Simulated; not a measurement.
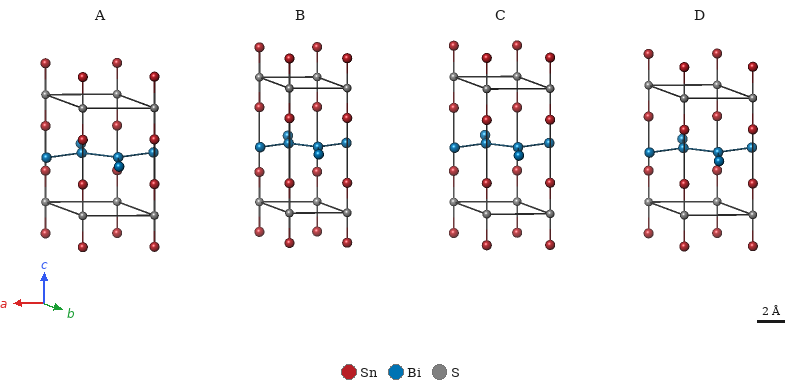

4 geometries from one relaxation of solid Sn₂Bi₂S (a generated structure, set up in P6/mmm) (coarse preliminary run), in shuffled order. Style: ball-and-stick. Shown: the cell of the calculation, from a free direction.

Theory: DFT PBE, scalar-relativistic, plane waves, PAW. Set-up: plane-wave cutoff 420 eV; k-point mesh 6 × 6 × 2; occupations gaussian; smearing width 0.1 eV; no spin polarisation; cell and atoms relaxed; force threshold 0.04 eV/Å; at most 70 steps.

> Order the frames from highest to lowest energy.

B, C, D, A. They are steps 0, 2, 4, 11, at +1007 meV per atom, +318 meV per atom, +92.6 meV per atom relative to the last. The largest moves relative to the cell, 0.44 Å, are those of Sn atoms. Bi and S stay in place. Cell: a = b 4.387 → 5.442 Å (+24.0 %), c 9.718 → 8.371 Å (−13.9 %). Volume +32.5 %. Near-neighbour distances that change, for instance: Bi–Bi 2.533 → 3.142 Å, S–Sn 2.332 → 2.445 Å. The space group stays P6/mmm (No. 191). The energy falls by 1007 meV per atom in 9 accepted moves (11 points after the start). Largest force component: 0.98 eV/Å at the start, 0.032 eV/Å at the end. The pressure goes from 20.27 to −0.05 GPa. At 2 points the geometry stayed and the basis and grid were re-selected for the new cell (energy shift of 32.2 meV per atom at most each time). The run took 3.3 min on 1 thread of Intel(R) Xeon(R) Processor @ 2.50GHz (Skylake/Cascade Lake), on a shared host, peak memory 0.53 GiB.

Limits of the set-up: layers or molecules are held without a dispersion correction, so their spacing is unreliable.
